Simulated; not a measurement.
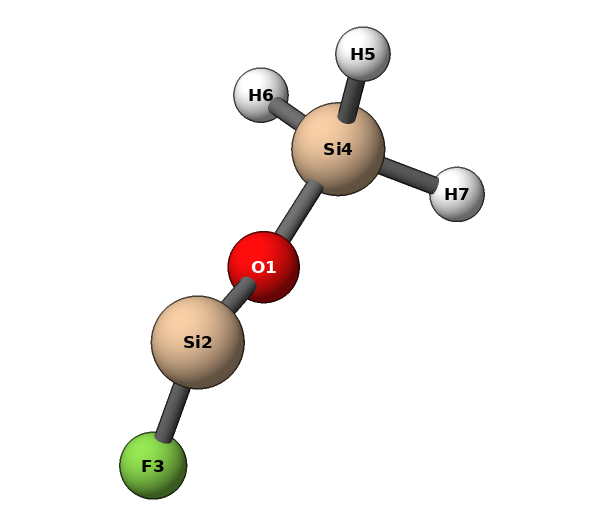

The questions are on Mulliken charges. The computed structure is the end point of a PBE0-D4/def2-TZVP optimisation. No frequency run is at hand to confirm it as a minimum. Properties computed with RKS PBE0-D4/def2-TZVP.

> Which atom carries the highest charge (most positive or least negative)?

Si2 (0.39 e).

> And the lowest?

O1 (−0.30 e).

Give the Mulliken charges atom by atom.

| atom | value (e) |
| --- | --- |
| O1 | −0.30 |
| Si2 | 0.39 |
| F3 | −0.29 |
| Si4 | 0.27 |
| H5 | −0.03 |
| H6 | −0.02 |
| H7 | −0.02 |

Mulliken values depend strongly on the basis set and can even reverse the polarity of a bond.

The PBE0-D4/def2-TZVP run behind this (7 atoms in its input) took 29 s on 2 threads of Arm Neoverse V2. The host was shared, so the time is rough. The program was a development build.
